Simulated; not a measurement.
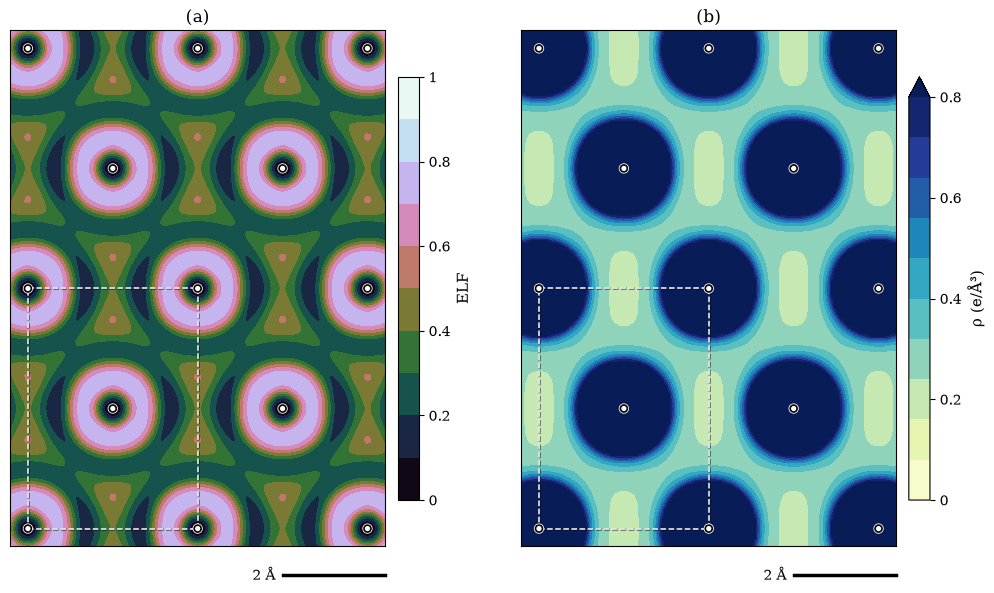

The picture shows: Ta. (a) ELF; (b) valence charge density (pseudo) on the (101) plane of the conventional cell. Circles mark the nuclei in the plane (Ta).

Space group Im-3m; a generated structure, not necessarily the stable one; computed without spin polarisation; PAW files of the earlier set (soft_1).

Level of theory: DFT PBE, scalar-relativistic, plane waves, PAW.

The density is the valence pseudo-density of a PAW calculation; it isn't the true density close to the nuclei.

Input file:

```
crystal:
  lattice:
    - [-1.66, 1.66, 1.66]
    - [1.66, -1.66, 1.66]
    - [1.66, 1.66, -1.66]
  atoms:
    - { symbol: Ta, position: [0.0, 0.0, 0.0] }
scf:
  occupations: { method: gaussian, width: 0.05 }
output:
  forces: true
  stress: true
  eigenvalues: true
  write_density: true
  write_potential: true
  elf: true
  volumetric_format: npy
kpoints:
  mp_grid: { grid: [14, 14, 14] }
relax:
  f_tol: 0.01
  cell: { stress_tol: 0.1 }
hamiltonian:
  pseudopotentials: { kind: paw, paw: { folder: soft_1 } }
```

Command:

```sh
dft run input.yaml --threads 4 --pin off --max-ram 16384MiB --backend cpu --events-out ev --progress --plain --runs-dir out
```

Below, planes, directions and counts refer to the conventional cell (a = 3.32 Å, b = 3.32 Å, c = 3.32 Å, α = 90.00°, β = 90.00°, γ = 90.00°).

The fields are those of the relaxed geometry.

What do the fields say about this system?

- Atoms in the plane: Ta.
- Ta–Ta (2.87 Å): ρ is about 0.3 e/Å³ halfway; the ELF is about 0.30 at the midpoint; no localised pair shows between them.
- Between the atoms the lowest density in this plane is 0.22 e/Å³.
- The features right at Ta lie inside the PAW spheres, where the map follows smoothed inner orbitals and isn't to be read closely.

Cost: the PBE cell relaxation behind this needed 1.5 s (wall time) on 4 threads of Intel Xeon Platinum 8488C (Sapphire Rapids), with a peak memory of 0.35 GiB. The host was shared, and the program was a development build.
